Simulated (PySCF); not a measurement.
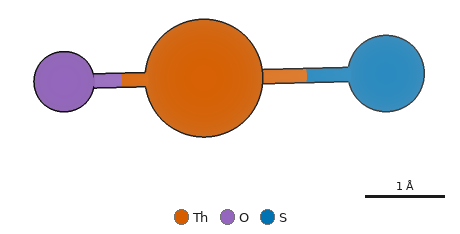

ThSO, before the relaxation. A ball-and-stick model, seen from a free direction.

Theory: RKS TPSS, Th Stuttgart RSC 1997 with ECP60, O def2-SVP, S def2-SVP; non-relativistic Hamiltonian with scalar-relativistic core potentials; density fitting in PySCF.

Input
```
mol = gto.M(atom='''
Th     0.00000     0.00000     0.16738
O      0.00000     0.00000     1.99218
S      0.00000     0.00000    -2.21142''',
    basis={'Th': 'Stuttgart RSC 1997', 'O': 'def2-SVP', 'S': 'def2-SVP'},
    ecp={'Th': 'Stuttgart RSC 1997'},
    charge=0, spin=0)
mf = dft.RKS(mol, xc='TPSS')
mf.grids.atom_grid = (50, 194)  # f atoms: at least (60, 302), unpruned
mf = mf.density_fit()  # Th AutoAux, O def2-universal-JKFIT, S def2-universal-JKFIT
mf.conv_tol = 1e-08; mf.max_cycle = 55
mf.kernel(dm0)
# quasi-Newton relaxation in Cartesian coordinates to a largest gradient under 0.00045 Eh/bohr, steps kept in the point group
```

Command:
```bash
OMP_NUM_THREADS=2 python run.py
```

### What does the optimiser find from here?

After 4 geometry steps the energy has fallen by 4.49 kcal/mol. The largest force component goes from 2.5 to 0.00098 eV/Å. The largest move after the best rigid fit is that of S3, 0.096 Å. By element the largest moves are S 0.096 Å, O 0.074 Å, Th 0.023 Å. Some distances before and after: Th1–S3 2.379 → 2.498 Å, Th1–O2 1.825 → 1.876 Å. Cost: 50 s on 2 threads of Intel(R) Xeon(R) Platinum 8259CL CPU @ 2.50GHz (Skylake/Cascade Lake) (shared host), peak memory 0.6 GiB.

History of the run:

```json
{"step": "0", "E − E(0), kcal/mol": "0.00", "largest force component, eV/Å": "2.5225"}
{"step": "1", "E − E(0), kcal/mol": "-4.34", "largest force component, eV/Å": "0.4951"}
{"step": "2", "E − E(0), kcal/mol": "-4.48", "largest force component, eV/Å": "0.1386"}
{"step": "3", "E − E(0), kcal/mol": "-4.49", "largest force component, eV/Å": "0.0121"}
{"step": "4", "E − E(0), kcal/mol": "-4.49", "largest force component, eV/Å": "0.0010"}
```

The structure at the end:

```xyz
3

Th    0.0000    0.0000    0.1901
O     0.0000    0.0000    2.0657
S     0.0000    0.0000   -2.3077
```

After the run, drawn alike:

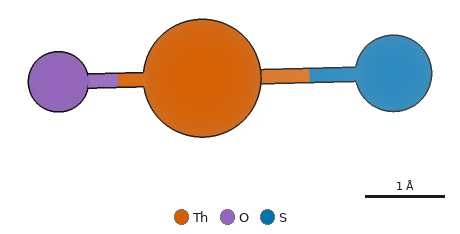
